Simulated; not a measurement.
**Run report: Ru, single-point calculation**

The run: single-point calculation of Ru (Fd-3m, 2 atoms in the cell). Method and program: DFT, LDA, plane waves, norm-conserving potentials, Ueff = 6 eV on Ru d.

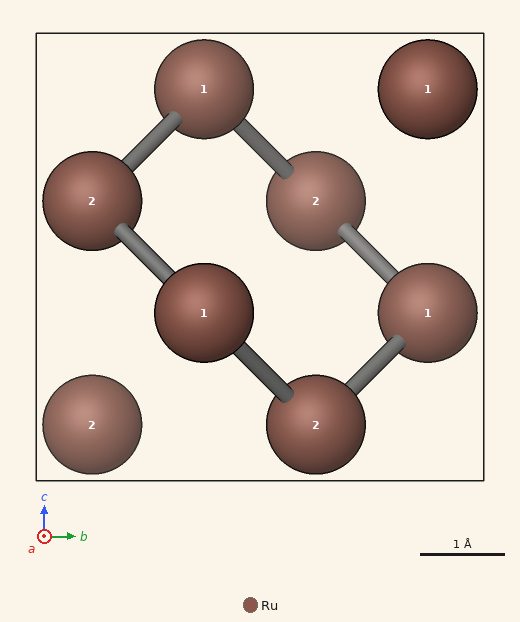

Figure 1. The structure (ball-and-stick view of the cell 4 times as large as that of the calculation, set on its symmetry axes, along the a axis; atoms are numbered from 1 in the order of the input). An atom can appear more than once, as a periodic image.

What the run reported

| quantity | value |
| --- | --- |
| outcome | refused by the program |
| space group (tolerance 0.01 Å) | Fd-3m (227) |
| hardware | 1 thread of Arm Neoverse V1, 112 GiB of memory available, shared host |

Diagnosis

Settings chosen away from the usual ones: scf.initial_density.chi_scale = 0.3, hamiltonian.hubbard = {"sites": [{"species": "Ru", "l": "d", "u_eff": 6.0}], "double_counting": "fll"}, crystal.symmetry = {"detect": false}. The program refused the input: “memory limit exceeded: the `cold-start seed` phase needs 2.89 GiB against the run's memory maximum of 2.00 GiB; largest carriers: hubbard atomic tables 1.18 GiB, wavefunctions 1.18 GiB, unmodelled-tail allowance 0.28 GiB, plane-wave basis 0.24 GiB, ion tables 0.00 GiB; a later phase of this entry needs more than this one …”

The input
```yaml
crystal:
  lattice:
    - [0.0, 2.6781447146, 2.6781447146]
    - [2.6781447146, 0.0, 2.6781447146]
    - [2.6781447146, 2.6781447146, 0.0]
  atoms:
    - { symbol: Ru, position: [-0.125, -0.125, -0.125] }
    - { symbol: Ru, position: [0.125, 0.125, 0.125] }
  symmetry: { detect: false }
kpoints:
  mp_grid: { grid: [13, 13, 13] }
scf:
  occupations: { method: fermi_dirac, width: 0.1 }
  initial_density: { chi_scale: 0.3 }
hamiltonian:
  xc: lda
  pseudopotentials: { kind: nc }
  hubbard: { sites: [{ species: Ru, l: d, u_eff: 6.0 }], double_counting: fll }
output:
  forces: true
  stress: true
  eigenvalues: true
```

Launch command:
```bash
dft run input.yaml --threads 1 --pin off --max-ram 2048MiB --backend cpu --events-out ev --progress --plain --runs-dir out
```

Output
```
Engine: dft, aarch64-unknown-linux-gnu
Pseudopotentials: kind: nc
Pseudopotential: Ru, nc, valence charge 16, recommended cutoff 1197.300995 eV (normal), Ru.nc.paw (PseudoDojo's, or run here from an input of PseudoDojo's: the run reads no file of this project's for it)
Functional definition: SPW92
  exchange = slater_x
  correlation = pw_c
Error: memory limit exceeded: the `cold-start seed` phase needs 2.89 GiB against the run's memory maximum of 2.00 GiB; largest carriers: hubbard atomic tables 1.18 GiB, wavefunctions 1.18 GiB, unmodelled-tail allowance 0.28 GiB, plane-wave basis 0.24 GiB, ion tables 0.00 GiB; a later phase of this entry needs more than this one; wavefunction blocks cannot be spilled: the DFT+U terms tabulate every k-point at once
with nothing else changed it takes a maximum of at least 2.90 GiB, with nothing to spare, and 3.19 GiB leaves up to a tenth: --max-ram 3.19GiB where that set the maximum, else more of the term that did, and with no share typed, where 3.19 GiB is over 0.88 of the host's memory or its container's limit, a share of 0.88 or more that holds the maximum too (--max-ram-frac F), where one does; The budget is ten elevenths of this run's memory maximum, which was set by `override`, `--max-ram`. Only more of that lifts it, as far as the next of its terms, where there is one: `probe`, the memory found free on the host or within its container's limit (plus what this process already holds); `hard-limit-fraction`, `--max-ram-frac`'s share of the host's memory or its container's limit, at most the whole. Or run on fewer --threads (every phase holds memory for each worker), or reduce the deck (k-points, bands, cutoff, basis.xc_grid; a resume cannot: its deck is fixed); --dry-run prints the memory plan (there is none under scf.eigensolver.kind: dense, nor of a phonons: deck that is refused for the q-mesh of its integrals; under relax.cell it leaves out what runs after the relaxation; the manual's page Python interface lists what else it leaves out, under The engine at run.memory_plan())
```

Time and hardware: the run behind this (2 atoms in its input) lasted 16 s of wall time on one thread of Arm Neoverse V1. The machine was shared, and the program was a development build.
